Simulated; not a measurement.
# As monolayer: optical mode 2 Eg to Ag single part against strain, fitted and tested on a withheld row

System: As monolayer, 2 As in the cell. From the study “As monolayer: modes against uniaxial strain along a, the zigzag direction, with the width clamped”.

Method: DFT PBE, scalar-relativistic, plane waves, PAW; PAW set soft_1. Settings shared by all rows: cutoff 420 eV, 9×9×1 k-mesh. The width is clamped, so the contraction across the strain that a free sheet shows is left out. These are harmonic frequencies at zero temperature: anharmonic shifts, linewidths and thermal expansion are left out. The starting cell was built on a prototype and not taken from a measurement. Only the zone centre was solved, so an instability at another wavevector cannot show here. In a sheet the LO-TO splitting vanishes at the zone centre, so no such term is missing here.

Optical modes are counted from below at rest and tracked from member to member by their patterns, and modes that stay within 0.3 cm⁻¹ of each other stand once; the cell is clamped and the atoms are relaxed.

Results; the value marked ? is withheld:

| strain (%) | optical mode 2 Eg to Ag single part (cm⁻¹) |
| --- | --- |
| -3 | 237.44 |
| -2 | 236.90 |
| -1 | ? |
| 0 | 235.66 |
| 1 | 234.95 |
| 2 | 234.18 |
| 3 | 233.32 |
| 4 | 232.40 |
| 5 | 231.38 |

Q: Fit the rows given and predict the optical mode 2 Eg to Ag single part at strain = -1 %.

**Law.** A mode that keeps its pattern shifts smoothly with strain, linearly at first; a cubic holds the slope and its change. In symbols, ω = c0 + c1 x + c2 x² + c3 x³, x in %, with optical mode 2 Eg to Ag single part in cm⁻¹.

**Fit.** Least squares on 8 rows gives c0 = 235.66, c1 = -0.67688, c2 = -0.030825 and c3 = -9.9502e-4.

| strain (%) | computed | fit | computed − fit |
| --- | --- | --- | --- |
| -3 | 237.44 | 237.440 | 0.000 |
| -2 | 236.90 | 236.898 | 0.002 |
| 0 | 235.66 | 235.660 | 0.000 |
| 1 | 234.95 | 234.951 | -0.001 |
| 2 | 234.18 | 234.175 | 0.005 |
| 3 | 233.32 | 233.325 | -0.005 |
| 4 | 232.40 | 232.396 | 0.004 |
| 5 | 231.38 | 231.381 | -0.001 |

At zero strain the mode shifts by -0.677 cm⁻¹, or -0.287 %, for each percent of strain.

**Prediction.** At strain = -1 % the law predicts 236.307 cm⁻¹. The computed value is 236.31 cm⁻¹, within one unit of its last digit of the prediction. The row lies between fitted rows, so this is an interpolation. The miss is of the size of the rounding of the printed values.

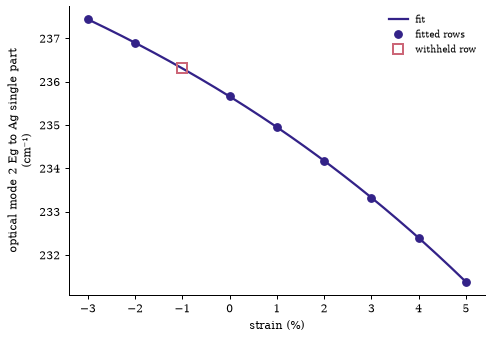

The rows, the fitted law and the withheld row.

Measured cost of this study's runs, whether or not they are used above (PBE, As, 2 atoms, k-mesh 9×9×1, cutoff 420 eV), all on 4 threads of Intel Xeon Platinum 8488C (Sapphire Rapids), shared host:

| run | runs | wall time |
| --- | --- | --- |
| cell relaxation | 2 | 2.1 to 4.9 s each |
| DFPT phonons | 9 | 15 to 21 s each |
| relaxation of atoms | 8 | 5.8 to 7.2 s each |

[Hosts, paths, dates, database ids (printed as entryN), source tags and the programs' standing remarks are cut or masked in the printed files.]
